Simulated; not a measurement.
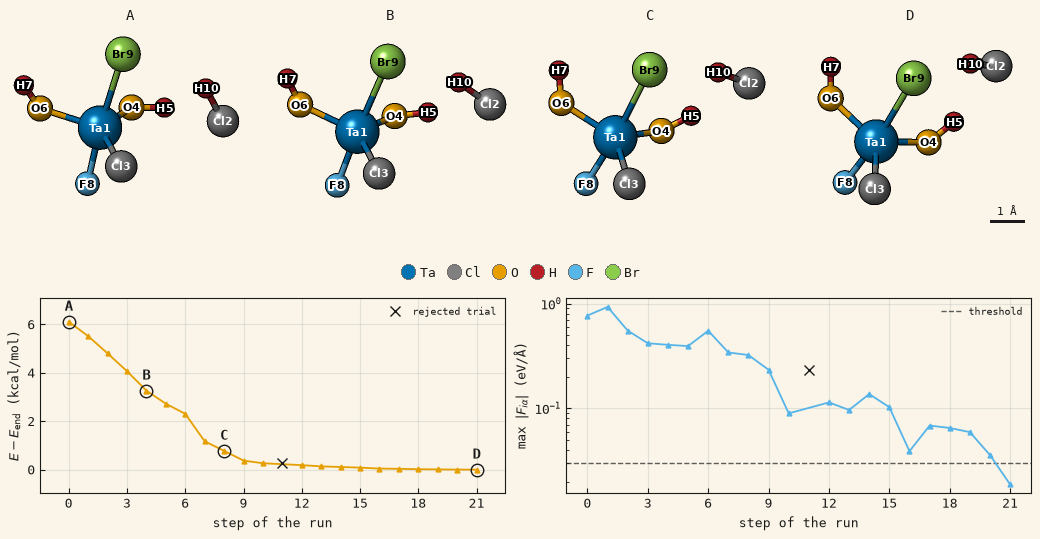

Frames of a relaxation of TaH3O2BrCl2F, marked on the history of the run. A ball-and-stick model, seen from a free direction.

The run was meant to prepare an end point of a later path (reaction) calculation, from a guessed geometry; whether the relaxed structure still is that end point isn't judged here.

These are results of RKS PBE/def2-SVP, not measurements.

The input:
```yaml
crystal:
  periodic: [false, false, false]
  atoms:
    - { symbol: Ta, position_ang: [-0.512399, 0.307776, 0.347311] }
    - { symbol: Cl, position_ang: [2.998686, -0.522628, -0.354769] }
    - { symbol: Cl, position_ang: [0.267123, -0.451067, 2.413528] }
    - { symbol: O, position_ang: [0.180316, 0.228449, -1.401876] }
    - { symbol: H, position_ang: [1.083783, -0.068623, -1.659001] }
    - { symbol: O, position_ang: [-2.114761, 1.290933, 0.34267] }
    - { symbol: H, position_ang: [-2.321524, 2.187338, 0.664735] }
    - { symbol: F, position_ang: [-1.407608, -1.351681, 0.134331] }
    - { symbol: Br, position_ang: [0.896454, 2.489033, 0.809205] }
    - { symbol: H, position_ang: [2.890531, 0.71787, 0.156366] }
basis:
  gaussian: { orbitals: def2-SVP }
hamiltonian:
  xc: pbe
relax:
  f_tol: 0.03
  max_steps: 50
```

Command:
```bash
dft run input.yaml --threads 4 --pin off --max-ram 5120MiB --backend cpu --events-out ev --progress --plain --runs-dir out
```

**What happens along the run?**

Cl2 moves most after the best rigid fit: 1.83 Å. By element the largest moves are Cl 1.83 Å, O 1.32 Å, H 1.01 Å, Br 0.85 Å, F 0.68 Å, Ta 0.45 Å. Near-neighbour distances that change, for instance: Br9–H10 2.746 → 2.250 Å, Ta1–O4 1.883 → 1.861 Å, Ta1–O6 1.880 → 1.898 Å, Ta1–Cl3 2.335 → 2.318 Å. Bond angles that change, for instance: Cl3–Ta1–O4 133.3° → 116.4°, O4–Ta1–O6 109.5° → 121.8°, Ta1–O4–H5 126.3° → 138.1°. Among other motions, groups turn about Ta1–O4 by about 105°, Ta1–O6 by about 25°. After 20 accepted moves (21 points after the start) the energy has fallen by 6.11 kcal/mol. Largest force component: 0.77 eV/Å at the start, 0.019 eV/Å at the end. The line search rejected the trial step at point 11 of the run, counted from 0. Cost: 73 s on 4 threads of Arm Neoverse V2, with other jobs on the host, peak memory 0.27 GiB. From step 0 to 4: Cl2 moves most (0.54 Å), energy −2.85 kcal/mol. From step 4 to 8: Cl2 moves most (0.70 Å), energy −2.49 kcal/mol. From step 8 to 21: Cl2 moves most (0.74 Å), energy −0.78 kcal/mol.

Limits of the set-up: the start holds two separate molecules, 2.4 Å apart at their closest, whose relative position is a soft coordinate and is computed without a dispersion correction.
